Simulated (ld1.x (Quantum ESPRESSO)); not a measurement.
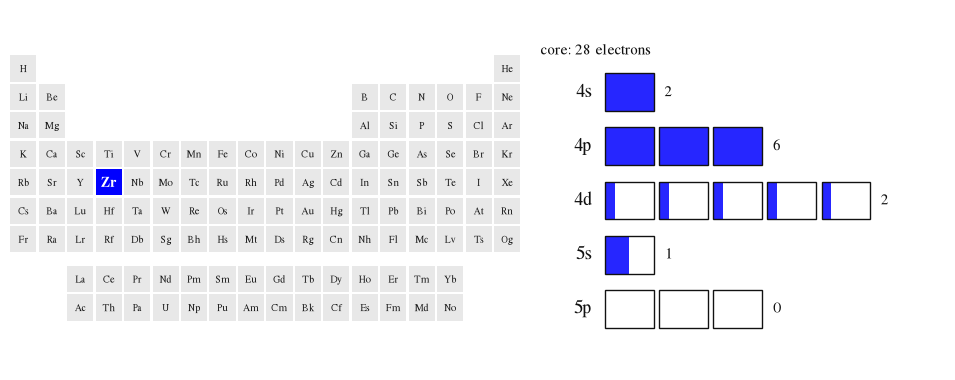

Figure 1. Left, the place of zirconium in the periodic table; right, the valence shells of the reference configuration: a box for each of the 2l + 1 orbitals, shaded by the share of the shell that is filled, with the electron count at the right. The shells are those of the unaltered input.

**Run report: Zr, pseudopotential generation**

- system: zirconium (Zr, Z = 40), core [Ar] 3d10, reference valence 4s2 4p6 4d2 5s1 5p0 (an ion of charge +1), valence charge 12. (This line and the method describe the unaltered input from which the odd one was made.)
- method: PAW potential, LDA (PZ), scalar-relativistic, made with ld1.x (Quantum ESPRESSO) 7.5

**The input**
```
 &input
   title='Zr', zed=40., rel=1, dft='PZ', iswitch=3,
   config='[Kr] 4d2 5s1 5p0',
   nld=3, rlderiv=2.70, eminld=-7.0, emaxld=5.0, deld=0.02
 /
 &inputp
   pseudotype=3, lpaw=.true., tm=.true., lloc=-1, rcloc=1.65,
   nlcc=.true., new_core_ps=.true., rcore=1.70,
   which_augfun='BG', rmatch_augfun=1.30,
   file_pseudopw='Zr.UPF', file_wfcaegen='ae.wfc', file_wfcncgen='nc.wfc', file_beta='beta', file_chi='chi', file_wfcusgen='us.wfc'
 /
6
4S  1  0   2.00   0.00  1.65  2.20  0.0
5S  2  0   1.00   0.00  1.65  2.20  0.0
6P  2  1   6.00   0.00  2.40  2.50  0.0
5P  3  1   0.00   0.00  2.40  2.50  0.0
4D  3  2   2.00   0.00  1.60  2.20  0.0
4D  3  2   0.00   0.90  1.60  2.20  0.0
 &test
   configts(1)='4s2 4p6 4d2 5s1 5p0'
 /
```

Run as:
```bash
ld1.x < Zr.in > Zr.out
```

**Log**
```
     Program LD1 v.7.5

 %%%%%%%%%%%%%%%%%%%%%%%%%%%%%%%%%%%%%%%%%%%%%%%%%%%%%%%%%%%%%%%%%%%%%%%%%%%%%%
     Error in routine ld1_setup (3):
     no all electron for this ps
 %%%%%%%%%%%%%%%%%%%%%%%%%%%%%%%%%%%%%%%%%%%%%%%%%%%%%%%%%%%%%%%%%%%%%%%%%%%%%%

     stopping ...
```

**What the run reported**

- outcome: refused by the program
- hardware: 1 CPU thread, shared host

**What went wrong**

One thing in this input was made wrong on purpose: label 4P replaced by a shell that config does not hold. The generator stopped with the message “ld1_setup: no all electron for this ps”.

The run behind this lasted 0.01 s of wall time on one thread (processor not recorded).
